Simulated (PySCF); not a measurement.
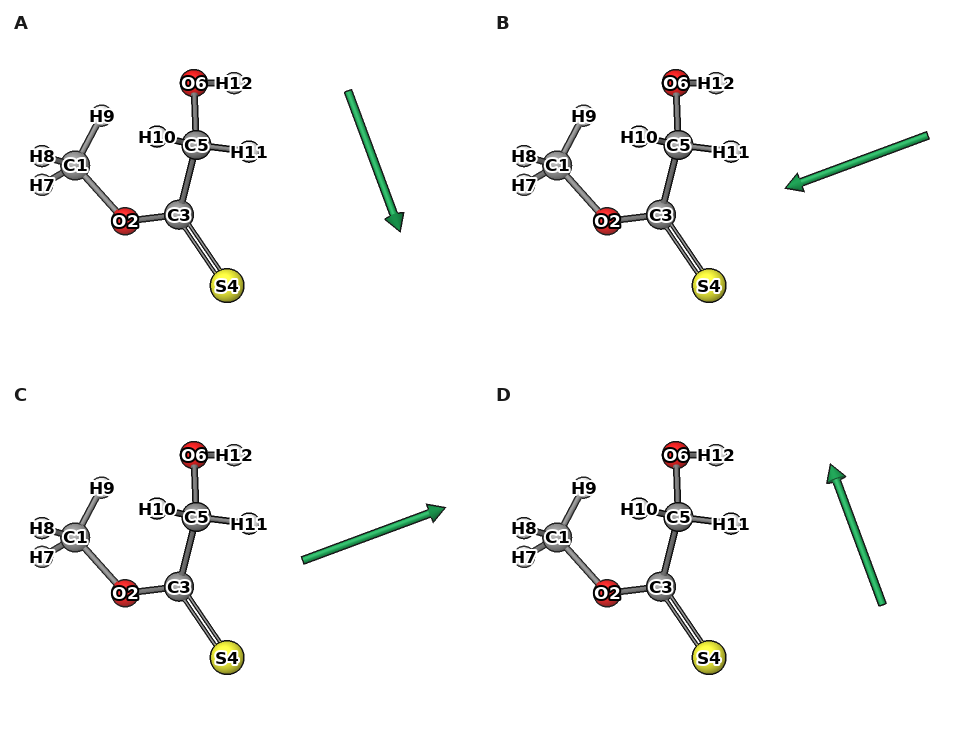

The same molecule four times, each with an arrow. Geometry: an image of a reaction path computed with GFN2-xTB, not a minimum. Method: PBE0/pcSseg-1, gas phase (PySCF 2.14.0).

Which arrow points along the dipole moment, from the negative to the positive end?

Answer. D. The dipole moment is 3.47 D; it points from the side of S4 to the side of H9 (the outermost atoms at the two ends).

Time and hardware: the PBE0/pcSseg-1 NMR shielding run behind this took 32 s of wall time on one thread of Intel Xeon at 2.5 GHz. Shared host.
